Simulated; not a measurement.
# Layer-resolved density of states of P/Ni(111)

The density of states of P/Ni(111), projected onto the atoms of each layer (PBE, 6 × 6 k-points in the plane). Symbols along the top name the layers, the dashed line is the Fermi level. The brightest or darkest 1 % of values share one colour.

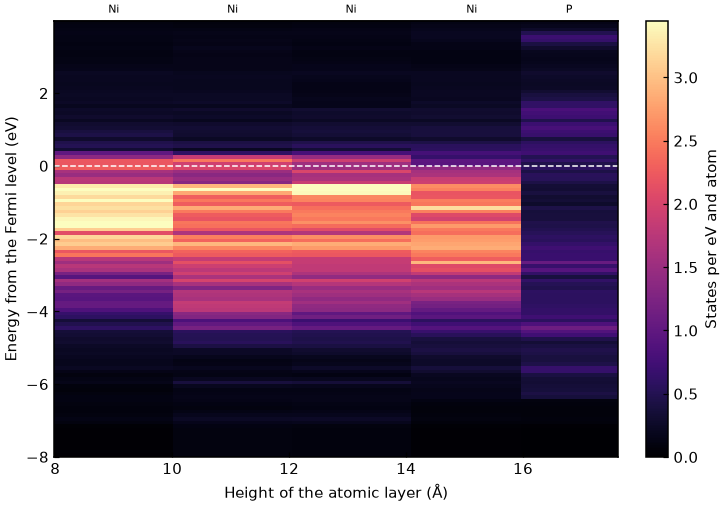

Within 1 eV of the Fermi level the Ni layer at 9.0 Å has the most states, 1.76 per eV and atom, and the P layer at 16.8 Å the fewest, 0.51. There is one P atom to 10.7 Å² of surface. P sits on the upper face alone, in fcc hollows; whether it would rather sit elsewhere isn't told here. The lower face is bare.

Unless a measurement is named, the values are calculated.

Measured cost: 11 min on 4 threads of Arm Neoverse V2, shared host (relaxation of atoms and DOS, PBE, spin-polarised, Ni8P, 18 atoms, k-mesh 6×6×1, cutoff 420 eV).
